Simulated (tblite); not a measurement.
C$_{5}$H$_{6}$BCl$_{3}$: geometry relaxation (part 1 of 2)

C$_{5}$H$_{6}$BCl$_{3}$, computed with GFN2-xTB geometry optimisation, gas phase (tblite 0.8.0).

It belongs to a series of runs on one base structure; here: constitutional isomer.

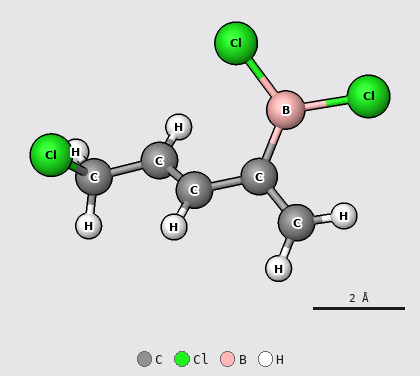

Fig. 1: The input geometry (ball-and-stick view, seen at a tilt). Bond lengths as drawn: B–C 1.59 Å, B–Cl 1.85 Å, C–C 1.35 to 1.50 Å, C–Cl 1.78 Å and C–H 1.06 to 1.12 Å.

**Input**
```
{"job": {"kind": "relax", "xc": "GFN2-xTB", "basis": "xTB"}, "charge": 0, "multiplicity": 1}
C      1.860800    -1.063500     1.198000
C      1.176000    -0.168400     0.449100
C     -0.290100    -0.240900     0.456000
C     -1.037500     0.077000    -0.629400
C     -2.530100    -0.047600    -0.590600
Cl    -3.233300     1.181200     0.485200
B      1.972000     0.956700    -0.336900
Cl     1.148200     2.540700    -0.803900
Cl     3.804400     0.838100    -0.588100
H      1.324100    -1.827300     1.763200
H      2.929400    -1.050300     1.266400
H     -0.803400    -0.620600     1.338600
H     -0.566600     0.366100    -1.537800
H     -2.924600     0.117900    -1.623200
H     -2.833600    -1.051200    -0.257200
```

The first line tells a small driver script what to run in tblite; the rest is the geometry in Å.

Launched with:
```bash
OMP_NUM_THREADS=1 python <driver script> task.json out
```

**Output**
```
step      E/eV     max force
  0    -779.34286    1.996
  1    -779.50140    1.630
  2    -779.64524    0.883
  3    -779.69632    0.835
  4    -779.71117    0.529
  5    -779.72184    0.266
  6    -779.72483    0.203
  7    -779.72726    0.123
  8    -779.72833    0.091
  9    -779.72916    0.062
 10    -779.72968    0.050
 11    -779.73013    0.057
 12    -779.73051    0.058
 13    -779.73085    0.051
 14    -779.73118    0.049
 15    -779.73158    0.057
 16    -779.73211    0.069
 17    -779.73282    0.070
 18    -779.73369    0.099
 19    -779.73465    0.112
 20    -779.73575    0.102
 21    -779.73709    0.106
 22    -779.73869    0.119
 23    -779.74050    0.126
 24    -779.74248    0.126
 25    -779.74457    0.122
 26    -779.74664    0.116
 27    -779.74871    0.134
 28    -779.75098    0.130
 29    -779.75338    0.140
 30    -779.75557    0.129
 31    -779.75538    0.187
 32    -779.75837    0.135
 33    -779.75945    0.135
 34    -779.76162    0.113
 35    -779.76277    0.093
 36    -779.76381    0.076
 37    -779.76457    0.059
 38    -779.76533    0.058
 39    -779.76602    0.075
 40    -779.76656    0.071
 41    -779.76691    0.055
 42    -779.76715    0.042
 43    -779.76741    0.048
 44    -779.76770    0.068
 45    -779.76802    0.052
 46    -779.76838    0.051
 47    -779.76876    0.057
 48    -779.76926    0.076
 49    -779.77001    0.096
 50    -779.77070    0.074
 51    -779.77119    0.050
 52    -779.77157    0.057
 53    -779.77194    0.053
 54    -779.77228    0.044
 55    -779.77255    0.044
 56    -779.77278    0.039
 57    -779.77305    0.040
 58    -779.77342    0.054
 59    -779.77382    0.045
 60    -779.77412    0.041
 61    -779.77434    0.033
 62    -779.77450    0.034
 63    -779.77466    0.033
 64    -779.77483    0.033
 65    -779.77498    0.028
 66    -779.77509    0.022
 67    -779.77516    0.022
 68    -779.77522    0.029
 69    -779.77528    0.023
 70    -779.77535    0.016
 71    -779.77539    0.017
 72    -779.77544    0.015
 73    -779.77552    0.022
 74    -779.77566    0.031
 75    -779.77587    0.034
 76    -779.77611    0.041
 77    -779.77633    0.042
 78    -779.77650    0.036
 79    -779.77666    0.040
 80    -779.77684    0.038
 81    -779.77698    0.025
 82    -779.77708    0.024
 83    -779.77714    0.021
 84    -779.77721    0.023
 85    -779.77729    0.023
 86    -779.77738    0.033
 87    -779.77749    0.036
 88    -779.77765    0.030
 89    -779.77784    0.029
 90    -779.77803    0.034
 91    -779.77817    0.030
 92    -779.77832    0.027
 93    -779.77844    0.032
 94    -779.77865    0.036
 95    -779.77882    0.031
 96    -779.77897    0.032
 97    -779.77910    0.034
 98    -779.77926    0.028
 99    -779.77939    0.027
100    -779.77951    0.021
101    -779.77963    0.025
102    -779.77976    0.028
103    -779.77985    0.022
104    -779.77988    0.013
105    -779.77991    0.011
106    -779.77993    0.012
107    -779.77996    0.014
108    -779.77998    0.011
109    -779.77999    0.007
```

**Trajectory as extended XYZ (Å, eV, eV/Å), 32 of the 110 frames kept, from step=0 to step=109**
```
15
Properties=species:S:1:pos:R:3:forces:R:3 step=0 energy=-779.34286
C     1.8608   -1.0635    1.1980   -0.6340   0.0580  -0.0190
C     1.1760   -0.1684    0.4491    0.5350   0.0720   0.0800
C    -0.2901   -0.2409    0.4560   -0.5240   0.3160  -1.2800
C    -1.0375    0.0770   -0.6294    0.2950  -0.7310   1.7540
C    -2.5301   -0.0476   -0.5906    0.1700  -0.2580  -1.2930
Cl   -3.2333    1.1812    0.4852   -0.1090   0.0030   0.0790
B     1.9720    0.9567   -0.3369    0.4560   0.9660  -0.0970
Cl    1.1482    2.5407   -0.8039    0.9430  -1.6390   0.3860
Cl    3.8044    0.8381   -0.5881   -1.9800   0.1520   0.2000
H     1.3241   -1.8273    1.7632    0.2810   0.3000  -0.1280
H     2.9294   -1.0503    1.2664    0.1250  -0.0650  -0.0530
H    -0.8034   -0.6206    1.3386    0.3310   0.1530  -0.1390
H    -0.5666    0.3661   -1.5378    0.1170   0.3200  -0.3850
H    -2.9246    0.1179   -1.6232    0.0320  -0.0320   0.7860
H    -2.8336   -1.0512   -0.2572   -0.0370   0.3860   0.1100
15
Properties=species:S:1:pos:R:3:forces:R:3 step=4 energy=-779.71117
C     1.8508   -1.0518    1.1938    0.0460  -0.0080   0.0570
C     1.1936   -0.1513    0.4453   -0.0580   0.0030   0.0600
C    -0.2764   -0.2378    0.4350    0.0150   0.0680  -0.1490
C    -1.0329    0.0569   -0.6195    0.1150  -0.0780   0.0350
C    -2.5138   -0.0615   -0.6210   -0.0570   0.0830   0.0030
Cl   -3.2374    1.1736    0.4814    0.0300  -0.0750  -0.0660
B     1.9857    0.9915   -0.3226   -0.2500  -0.3310   0.3280
Cl    1.2067    2.4434   -0.7833   -0.0310   0.0750  -0.0740
Cl    3.6803    0.8489   -0.5774   -0.0310  -0.0190  -0.0240
H     1.3344   -1.8144    1.7602    0.0170   0.1130  -0.0500
H     2.9240   -1.0559    1.2619    0.0520  -0.0140  -0.0350
H    -0.7724   -0.6080    1.3274    0.2400   0.0450  -0.0160
H    -0.5725    0.3819   -1.5353    0.0210   0.1630  -0.1350
H    -2.9337    0.1224   -1.6068   -0.0350   0.0150  -0.0100
H    -2.8407   -1.0300   -0.2496   -0.0750  -0.0410   0.0770
15
Properties=species:S:1:pos:R:3:forces:R:3 step=7 energy=-779.72726
C     1.8554   -1.0503    1.1979    0.0210  -0.0120   0.0330
C     1.1903   -0.1541    0.4529    0.0250  -0.0220   0.0170
C    -0.2725   -0.2347    0.4270   -0.0220  -0.0310  -0.0120
C    -1.0286    0.0532   -0.6273   -0.0270   0.0490  -0.0860
C    -2.5146   -0.0613   -0.6222    0.0280  -0.0380  -0.0210
Cl   -3.2354    1.1683    0.4765    0.0120   0.0260   0.0080
B     1.9703    0.9764   -0.2989    0.0300   0.1120  -0.0400
Cl    1.2090    2.4382   -0.7869   -0.0590  -0.0080  -0.0070
Cl    3.6645    0.8467   -0.5776   -0.0070  -0.0600   0.0170
H     1.3351   -1.8066    1.7584   -0.0240  -0.0640   0.0730
H     2.9286   -1.0573    1.2581    0.0450   0.0080  -0.0140
H    -0.7485   -0.6033    1.3259    0.0340  -0.0180   0.0410
H    -0.5731    0.3974   -1.5439   -0.0330   0.0620  -0.0060
H    -2.9377    0.1239   -1.6069   -0.0150  -0.0160  -0.0070
H    -2.8470   -1.0285   -0.2435   -0.0080   0.0120   0.0060
15
Properties=species:S:1:pos:R:3:forces:R:3 step=11 energy=-779.73013
C     1.8573   -1.0522    1.2037   -0.0170   0.0120  -0.0090
C     1.1927   -0.1557    0.4554    0.0040  -0.0070   0.0050
C    -0.2720   -0.2379    0.4219    0.0180   0.0040  -0.0070
C    -1.0283    0.0565   -0.6331    0.0070  -0.0100   0.0470
C    -2.5136   -0.0633   -0.6252   -0.0100   0.0130  -0.0040
Cl   -3.2322    1.1702    0.4752    0.0170   0.0110  -0.0140
B     1.9693    0.9829   -0.2967   -0.0030  -0.0330   0.0040
Cl    1.1996    2.4375   -0.7894   -0.0200  -0.0090  -0.0010
Cl    3.6614    0.8377   -0.5756    0.0030  -0.0050   0.0000
H     1.3356   -1.8110    1.7667    0.0480   0.0280  -0.0050
H     2.9331   -1.0569    1.2564   -0.0360  -0.0050   0.0190
H    -0.7394   -0.6052    1.3279   -0.0090  -0.0200  -0.0530
H    -0.5777    0.4115   -1.5481   -0.0170   0.0350   0.0140
H    -2.9414    0.1212   -1.6085   -0.0030  -0.0200   0.0070
H    -2.8489   -1.0273   -0.2412    0.0180   0.0080  -0.0020
15
Properties=species:S:1:pos:R:3:forces:R:3 step=14 energy=-779.73118
C     1.8567   -1.0513    1.2052    0.0210   0.0010   0.0040
C     1.1943   -0.1556    0.4555   -0.0280  -0.0160   0.0020
C    -0.2687   -0.2395    0.4193   -0.0400   0.0110  -0.0050
C    -1.0275    0.0581   -0.6322   -0.0260   0.0220  -0.0270
C    -2.5135   -0.0624   -0.6256    0.0110  -0.0160   0.0030
Cl   -3.2279    1.1735    0.4724   -0.0020   0.0230  -0.0060
B     1.9690    0.9823   -0.2963   -0.0050  -0.0110  -0.0140
Cl    1.1921    2.4347   -0.7902    0.0190  -0.0280   0.0060
Cl    3.6601    0.8325   -0.5745    0.0050   0.0210  -0.0100
H     1.3422   -1.8108    1.7715   -0.0120   0.0100   0.0000
H     2.9308   -1.0572    1.2586    0.0340   0.0110   0.0160
H    -0.7378   -0.6104    1.3218   -0.0140  -0.0450  -0.0140
H    -0.5833    0.4235   -1.5463    0.0080   0.0220   0.0130
H    -2.9440    0.1167   -1.6095    0.0190  -0.0070   0.0210
H    -2.8470   -1.0262   -0.2401    0.0110   0.0020   0.0120
15
Properties=species:S:1:pos:R:3:forces:R:3 step=18 energy=-779.73369
C     1.8607   -1.0480    1.2103   -0.0100  -0.0060   0.0220
C     1.1909   -0.1610    0.4554    0.0410  -0.0060  -0.0120
C    -0.2720   -0.2431    0.4115    0.0470  -0.0860   0.0100
C    -1.0310    0.0698   -0.6356    0.0530   0.0060   0.0130
C    -2.5124   -0.0627   -0.6241   -0.0180   0.0250   0.0160
Cl   -3.2186    1.1904    0.4619   -0.0350  -0.0040  -0.0130
B     1.9662    0.9729   -0.3004    0.0060  -0.0060  -0.0040
Cl    1.1809    2.4191   -0.7911    0.0350   0.0310  -0.0190
Cl    3.6591    0.8284   -0.5765   -0.0150   0.0240  -0.0130
H     1.3538   -1.8061    1.7837   -0.0540  -0.0130   0.0120
H     2.9358   -1.0518    1.2700   -0.0110   0.0490  -0.0250
H    -0.7419   -0.6430    1.3001   -0.0230  -0.0440   0.0170
H    -0.5930    0.4644   -1.5387    0.0260   0.0230  -0.0220
H    -2.9448    0.1031   -1.6069   -0.0280   0.0140  -0.0410
H    -2.8382   -1.0243   -0.2301   -0.0130  -0.0060   0.0580
15
Properties=species:S:1:pos:R:3:forces:R:3 step=21 energy=-779.73709
C     1.8651   -1.0457    1.2206   -0.0340  -0.0090   0.0130
C     1.1910   -0.1710    0.4539   -0.0030  -0.0360   0.0140
C    -0.2719   -0.2620    0.4026    0.0210  -0.0500  -0.0510
C    -1.0289    0.0852   -0.6379   -0.0090  -0.0570   0.0640
C    -2.5124   -0.0605   -0.6206    0.0390   0.0020  -0.0440
Cl   -3.2152    1.2110    0.4468   -0.0440  -0.0220  -0.0230
B     1.9638    0.9606   -0.3072   -0.0030   0.0170   0.0160
Cl    1.1769    2.4054   -0.7953    0.0210   0.0730  -0.0310
Cl    3.6565    0.8303   -0.5825    0.0120  -0.0060  -0.0120
H     1.3565   -1.8014    1.7993    0.0140   0.0250  -0.0120
H     2.9416   -1.0357    1.2801   -0.0720   0.0130  -0.0010
H    -0.7513   -0.6927    1.2757    0.0640  -0.0110  -0.0670
H    -0.5987    0.5162   -1.5311   -0.0090  -0.0300   0.0780
H    -2.9484    0.0891   -1.6076   -0.0060  -0.0140   0.0490
H    -2.8290   -1.0209   -0.2072    0.0090   0.1050   0.0080
15
Properties=species:S:1:pos:R:3:forces:R:3 step=25 energy=-779.74457
C     1.8653   -1.0404    1.2422    0.0060   0.0320  -0.0430
C     1.1904   -0.1936    0.4472   -0.0180   0.0480  -0.0550
C    -0.2650   -0.3128    0.3740   -0.0450   0.0530   0.0000
C    -1.0279    0.1033   -0.6352   -0.0380   0.0130  -0.0610
C    -2.5051   -0.0524   -0.6180   -0.0650   0.0150   0.0570
Cl   -3.2212    1.2479    0.4088   -0.0260   0.0380  -0.0170
B     1.9583    0.9436   -0.3169    0.0010   0.0560  -0.0050
Cl    1.1772    2.3950   -0.8108    0.0330   0.0160   0.0140
Cl    3.6520    0.8308   -0.5971    0.0000  -0.0500   0.0130
H     1.3642   -1.7901    1.8312    0.0020  -0.0210   0.0070
H     2.9378   -1.0008    1.3038    0.0440  -0.0330   0.0720
H    -0.7506   -0.8012    1.2106    0.0980  -0.0730  -0.0050
H    -0.6123    0.6112   -1.4923    0.0160  -0.0410   0.0340
H    -2.9572    0.0572   -1.6008    0.0300  -0.0110  -0.0220
H    -2.8103   -0.9898   -0.1572   -0.0380  -0.0410   0.0110
15
Properties=species:S:1:pos:R:3:forces:R:3 step=28 energy=-779.75098
C     1.8646   -1.0287    1.2558    0.0250   0.0040  -0.0080
C     1.1862   -0.2093    0.4318    0.0710   0.0290   0.0180
C    -0.2648   -0.3542    0.3409    0.0730  -0.0120   0.0310
C    -1.0366    0.1205   -0.6351    0.0030   0.0270   0.1060
C    -2.5086   -0.0422   -0.6082   -0.0760  -0.0340   0.0110
Cl   -3.2327    1.2937    0.3646   -0.0160   0.0560  -0.0230
B     1.9528    0.9358   -0.3267    0.0360  -0.0130  -0.0170
Cl    1.1830    2.3897   -0.8245    0.0290   0.0410   0.0280
Cl    3.6480    0.8195   -0.6092   -0.0130  -0.0530   0.0260
H     1.3778   -1.7779    1.8622   -0.0330   0.0440  -0.0860
H     2.9365   -0.9723    1.3440   -0.0130   0.0200   0.0180
H    -0.7270   -0.9271    1.1352    0.0300  -0.0360   0.0060
H    -0.6257    0.7015   -1.4420   -0.0080   0.0130  -0.0800
H    -2.9604    0.0197   -1.5939   -0.0200   0.0020  -0.0550
H    -2.7976   -0.9608   -0.1053   -0.0900  -0.0900   0.0250
15
Properties=species:S:1:pos:R:3:forces:R:3 step=32 energy=-779.75837
C     1.8668   -1.0202    1.2543    0.0170   0.0250   0.0060
C     1.1930   -0.2056    0.4220   -0.0160   0.0080   0.0170
C    -0.2560   -0.3716    0.3313   -0.0210  -0.0080  -0.0080
C    -1.0462    0.1257   -0.6200    0.0170  -0.0080   0.0050
C    -2.5237   -0.0434   -0.5989    0.0850  -0.0280  -0.0170
Cl   -3.2532    1.3188    0.3393    0.0200  -0.0320  -0.0580
B     1.9580    0.9422   -0.3328    0.0120  -0.0130   0.0020
Cl    1.2055    2.4096   -0.8248    0.0210  -0.0170   0.0380
Cl    3.6488    0.8017   -0.6097    0.0520  -0.0230  -0.0060
H     1.3699   -1.7676    1.8527   -0.0330   0.0030  -0.0570
H     2.9343   -0.9591    1.3691    0.0360   0.0320  -0.0100
H    -0.6937   -0.9874    1.1078   -0.0200   0.0230   0.0130
H    -0.6300    0.7164   -1.4234   -0.1260   0.0100   0.0480
H    -2.9605    0.0063   -1.5962   -0.0020  -0.0330   0.0740
H    -2.8173   -0.9578   -0.0813   -0.0420   0.0600  -0.0480
15
Properties=species:S:1:pos:R:3:forces:R:3 step=35 energy=-779.76277
C     1.8718   -1.0114    1.2589   -0.0020   0.0050  -0.0060
C     1.1951   -0.2062    0.4202    0.0030  -0.0130  -0.0060
C    -0.2516   -0.3873    0.3227   -0.0310   0.0080   0.0140
C    -1.0478    0.1323   -0.6119    0.0070  -0.0510  -0.0370
C    -2.5200   -0.0466   -0.5960   -0.0790   0.0220   0.0390
Cl   -3.2542    1.3348    0.3126    0.0090  -0.0140  -0.0270
B     1.9617    0.9371   -0.3371    0.0240   0.0160   0.0160
Cl    1.2126    2.4075   -0.8205    0.0350  -0.0030   0.0180
Cl    3.6540    0.7882   -0.6123    0.0180  -0.0090  -0.0150
H     1.3678   -1.7601    1.8478   -0.0010  -0.0310   0.0000
H     2.9384   -0.9430    1.3834   -0.0030   0.0250  -0.0090
H    -0.6855   -1.0291    1.0839    0.0180   0.0750  -0.0520
H    -0.6559    0.7518   -1.4051   -0.0260   0.0060   0.0760
H    -2.9634   -0.0123   -1.5884    0.0260  -0.0180  -0.0360
H    -2.8274   -0.9477   -0.0687    0.0020  -0.0190   0.0270
15
Properties=species:S:1:pos:R:3:forces:R:3 step=39 energy=-779.76602
C     1.8735   -1.0001    1.2638   -0.0150  -0.0260  -0.0020
C     1.1979   -0.2096    0.4102   -0.0030   0.0030   0.0010
C    -0.2468   -0.4102    0.3041    0.0160   0.0200  -0.0390
C    -1.0583    0.1319   -0.6032   -0.0270   0.0580   0.0250
C    -2.5320   -0.0471   -0.5856    0.0330  -0.0590  -0.0320
Cl   -3.2643    1.3625    0.2691   -0.0150   0.0150   0.0010
B     1.9710    0.9350   -0.3403    0.0090  -0.0200   0.0110
Cl    1.2361    2.4125   -0.8157    0.0170   0.0140   0.0080
Cl    3.6624    0.7686   -0.6210    0.0010   0.0000  -0.0120
H     1.3684   -1.7545    1.8453    0.0220  -0.0190   0.0090
H     2.9368   -0.9144    1.4082   -0.0200   0.0150  -0.0170
H    -0.6636   -1.0926    1.0346   -0.0240   0.0170   0.0290
H    -0.6849    0.8042   -1.3588    0.0210   0.0200  -0.0020
H    -2.9608   -0.0441   -1.5862   -0.0050  -0.0250  -0.0030
H    -2.8395   -0.9341   -0.0350   -0.0110  -0.0130   0.0240
15
Properties=species:S:1:pos:R:3:forces:R:3 step=42 energy=-779.76715
C     1.8725   -1.0020    1.2648   -0.0050   0.0000  -0.0170
C     1.1979   -0.2115    0.4103   -0.0140   0.0030  -0.0030
C    -0.2464   -0.4101    0.2992   -0.0230   0.0070   0.0190
C    -1.0611    0.1371   -0.6022    0.0220   0.0240   0.0100
C    -2.5325   -0.0529   -0.5866    0.0040   0.0210   0.0100
Cl   -3.2636    1.3659    0.2620   -0.0220  -0.0260  -0.0240
B     1.9748    0.9313   -0.3388   -0.0080   0.0070  -0.0030
Cl    1.2403    2.4109   -0.8120    0.0210   0.0090   0.0100
Cl    3.6653    0.7661   -0.6249   -0.0030  -0.0110  -0.0040
H     1.3722   -1.7587    1.8473    0.0150  -0.0090   0.0020
H     2.9350   -0.9068    1.4066   -0.0050  -0.0140   0.0020
H    -0.6681   -1.0911    1.0297    0.0100   0.0050   0.0040
H    -0.6902    0.8189   -1.3507    0.0080   0.0060  -0.0160
H    -2.9603   -0.0535   -1.5878   -0.0100  -0.0330   0.0180
H    -2.8403   -0.9356   -0.0274    0.0090   0.0120  -0.0090
15
Properties=species:S:1:pos:R:3:forces:R:3 step=46 energy=-779.76838
C     1.8700   -1.0026    1.2603    0.0170   0.0010   0.0190
C     1.1958   -0.2100    0.4076    0.0190   0.0070   0.0160
C    -0.2479   -0.4088    0.2982    0.0240   0.0130   0.0160
C    -1.0636    0.1464   -0.5962   -0.0170  -0.0240  -0.0280
C    -2.5341   -0.0546   -0.5838   -0.0080   0.0090  -0.0040
Cl   -3.2775    1.3660    0.2440   -0.0450   0.0200  -0.0020
B     1.9786    0.9320   -0.3383    0.0020  -0.0010  -0.0030
Cl    1.2588    2.4198   -0.8043   -0.0080   0.0100   0.0090
Cl    3.6682    0.7566   -0.6301   -0.0130  -0.0210   0.0020
H     1.3767   -1.7635    1.8438   -0.0150   0.0060  -0.0170
H     2.9306   -0.9015    1.4088    0.0220  -0.0180  -0.0180
H    -0.6626   -1.0967    1.0249   -0.0240  -0.0060   0.0110
H    -0.6930    0.8316   -1.3423   -0.0080   0.0120   0.0000
H    -2.9611   -0.0741   -1.5849    0.0060  -0.0080  -0.0160
H    -2.8433   -0.9326   -0.0183    0.0490  -0.0010   0.0140
15
Properties=species:S:1:pos:R:3:forces:R:3 step=49 energy=-779.77001
C     1.8708   -1.0039    1.2573    0.0000   0.0110  -0.0050
C     1.1961   -0.2062    0.4098   -0.0160   0.0300   0.0010
C    -0.2493   -0.3999    0.3021    0.0090  -0.0060  -0.0390
C    -1.0668    0.1532   -0.5936   -0.0150   0.0430   0.0280
C    -2.5384   -0.0545   -0.5813    0.0630  -0.0660  -0.0290
Cl   -3.3064    1.3655    0.2194   -0.0250   0.0240  -0.0090
B     1.9841    0.9328   -0.3369   -0.0040  -0.0010   0.0210
Cl    1.2822    2.4330   -0.7894   -0.0310  -0.0040   0.0060
Cl    3.6697    0.7388   -0.6372    0.0000  -0.0200  -0.0080
H     1.3793   -1.7707    1.8341   -0.0180   0.0110   0.0010
H     2.9312   -0.9007    1.4034    0.0330  -0.0340  -0.0100
H    -0.6634   -1.0932    1.0243   -0.0190   0.0030   0.0110
H    -0.6992    0.8481   -1.3334   -0.0110  -0.0150   0.0070
H    -2.9603   -0.1043   -1.5839    0.0100   0.0300  -0.0150
H    -2.8339   -0.9300   -0.0054    0.0220  -0.0060   0.0420
15
Properties=species:S:1:pos:R:3:forces:R:3 step=53 energy=-779.77194
C     1.8723   -1.0075    1.2516   -0.0070  -0.0090  -0.0060
C     1.1947   -0.1967    0.4182    0.0100  -0.0110   0.0010
C    -0.2518   -0.3811    0.3111   -0.0080   0.0020   0.0200
C    -1.0668    0.1649   -0.5916    0.0170  -0.0100   0.0120
C    -2.5336   -0.0621   -0.5850   -0.0320   0.0240   0.0230
Cl   -3.3327    1.3549    0.2054    0.0200  -0.0340  -0.0360
B     1.9865    0.9364   -0.3293    0.0060   0.0190   0.0030
Cl    1.2892    2.4413   -0.7728   -0.0130  -0.0030   0.0020
Cl    3.6674    0.7214   -0.6425   -0.0040   0.0100  -0.0180
H     1.3799   -1.7773    1.8241   -0.0130   0.0220   0.0030
H     2.9373   -0.9190    1.3849   -0.0280  -0.0210  -0.0120
H    -0.6744   -1.0596    1.0438    0.0090   0.0020  -0.0160
H    -0.7001    0.8472   -1.3426    0.0050   0.0030   0.0050
H    -2.9568   -0.1195   -1.5873    0.0390   0.0020   0.0140
H    -2.8156   -0.9355    0.0014   -0.0010   0.0040   0.0070
```

Timing: the GFN2-xTB geometry optimisation behind this (15 atoms in its input) needed 1.8 s on one thread of Arm Neoverse N1, with a peak memory of 0.18 GiB. The host was shared with other jobs, which can slow a run.
